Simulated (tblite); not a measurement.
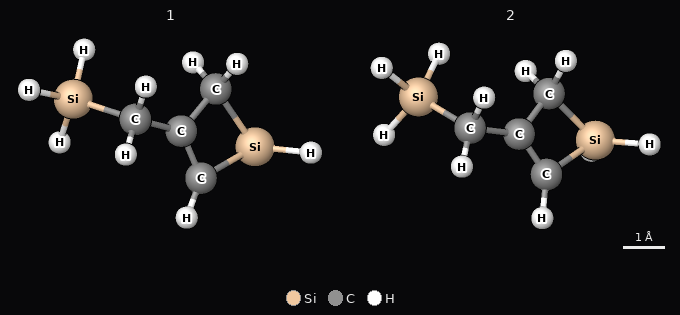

Two geometries of C4H10Si2, drawn at one scale. One is the start of a relaxation, the other its converged end. A ball-and-stick model, seen at a tilt.

Method: GFN2-xTB geometry optimisation, gas phase (tblite 0.8.0). 

Which of the two is the end point?

Structure 1 is the relaxed one. The largest move after the best rigid fit is that of an H atom, 0.63 Å. By element the largest moves are H 0.63 Å, C 0.26 Å, Si 0.17 Å. Among the contacts that change: C–Si 1.798 → 1.927 Å, C–Si 1.822 → 1.912 Å, C–C 1.447 → 1.510 Å, C–Si 1.815 → 1.877 Å. Among the angles between lasting bonds that change: Si–C–H 118.3° → 109.0°, Si–C–H 129.8° → 138.4°, C–C–C 96.1° → 104.8°. Among other motions, torsion angles change about C–Si by about 25°. Over 95 geometry steps the energy falls by 1.101 eV. The run took 1.8 s on 1 thread of Intel(R) Xeon(R) Processor @ 2.50GHz (shared host).
